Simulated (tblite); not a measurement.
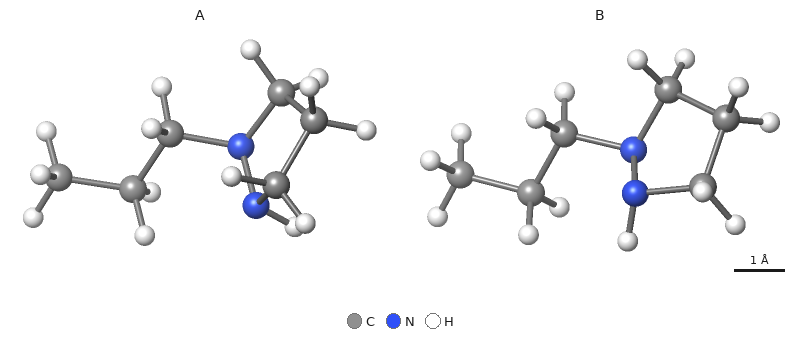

Two geometries of C6H14N2, drawn at one scale. One is the start of a relaxation, the other its converged end. The picture is a ball-and-stick view, seen at a tilt.

Theory: GFN2-xTB geometry optimisation, gas phase (tblite). 

**Which geometry has the lower energy?**

Structure A is the relaxed one. The energy falls by 25.2 kJ/mol in 174 geometry steps. The atom that moves furthest after the best rigid fit is an H atom (1.73 Å). By element the largest moves are H 1.73 Å, N 0.95 Å, C 0.54 Å. Among the contacts that change: C–N 1.485 → 1.455 Å, N–N 1.446 → 1.426 Å, C–C 1.537 → 1.523 Å, C–C 1.524 → 1.536 Å. Among the angles between lasting bonds that change: N–C–C 102.2° → 106.8°, N–N–H 111.0° → 106.7°, C–N–N 103.7° → 107.8°. Groups turn about N–N by about 70°, C–N by about 65°, C–N by about 50°. Cost: 0.96 s on 1 thread of Arm Neoverse V2 (shared host).
